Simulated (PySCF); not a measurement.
C5H9FNSi (doublet)

Input file:

```
{"job": {"kind": "epr", "basis": "pcH-1"}, "charge": 0, "multiplicity": 2}
C     -2.604465    -0.519961    -0.138974
C     -1.253461     0.058585     0.048840
C     -0.870546     1.344876     0.367137
C      0.510039     1.407680     0.422753
N      1.064075     0.172862     0.169972
Si     2.738183    -0.239106    -0.062985
C      0.000643    -0.731647    -0.137229
F      0.134579    -1.192463    -1.467504
H     -3.362769     0.249931    -0.026024
H     -2.694427    -0.965223    -1.131516
H     -2.793906    -1.310637     0.591012
H     -1.532922     2.170223     0.546114
H      1.144489     2.242282     0.641125
H      3.076136    -0.328307    -1.484066
H      2.913710    -1.532049     0.600707
H      3.456832     0.845557     0.599409
H      0.066811    -1.660573     0.451318
```

Run with:

```sh
OMP_NUM_THREADS=1 python probes_run.py task.json out
```

Geometry: GFN2-xTB.

Theory: UKS B3LYP, pcH-1 on C F H N Si, non-relativistic, mean-field spin-orbit, GIAO (PySCF).

What will maps of the electron density, electron localisation function and spin density show?

Answer. C–N (1.38 Å): ρ is about 2.2 e/Å³ halfway; the ELF peaks at about 0.90 between the atoms (a covalent bond).
C–C (1.38 Å): ρ is about 2.1 e/Å³ halfway; the ELF peaks at about 0.95 between the atoms (localised, covalent bonding).
Si–N (1.74 Å): ρ is about 1.1 e/Å³ halfway; the ELF peaks at about 0.95 between the atoms; a shared but strongly polarised pair.
C–H (1.07 Å): the density is about 2.1 e/Å³ at the midpoint; the ELF climbs to about 1 towards the hydrogen, as it does in any bond to H (an ordinary covalent bond to hydrogen).
The unpaired spin (1 electron) lies mostly on C4 (about 0.4), C2 (about 0.3) and N5 (about 0.1), in electrons by Hirshfeld's partition.

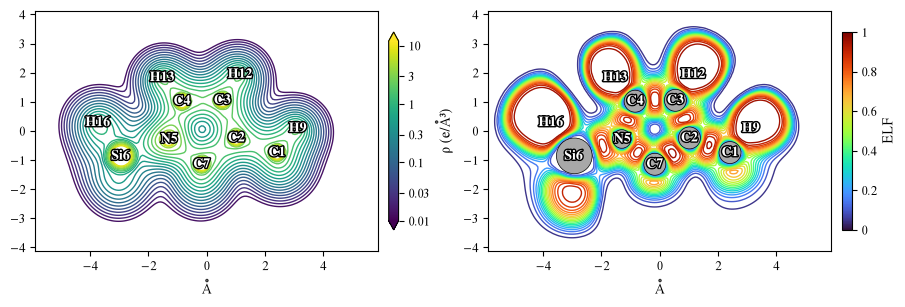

Computed electron density and electron localisation function on the plane of atoms C3, C4 and H13, in this order. Grey discs cover the atomic cores in the ELF map. 

The PySCF run behind this (17 atoms in its input) took 84 s (wall time) on one thread of Arm Neoverse V2, with a peak memory of 1.1 GiB. The host was shared with other jobs.
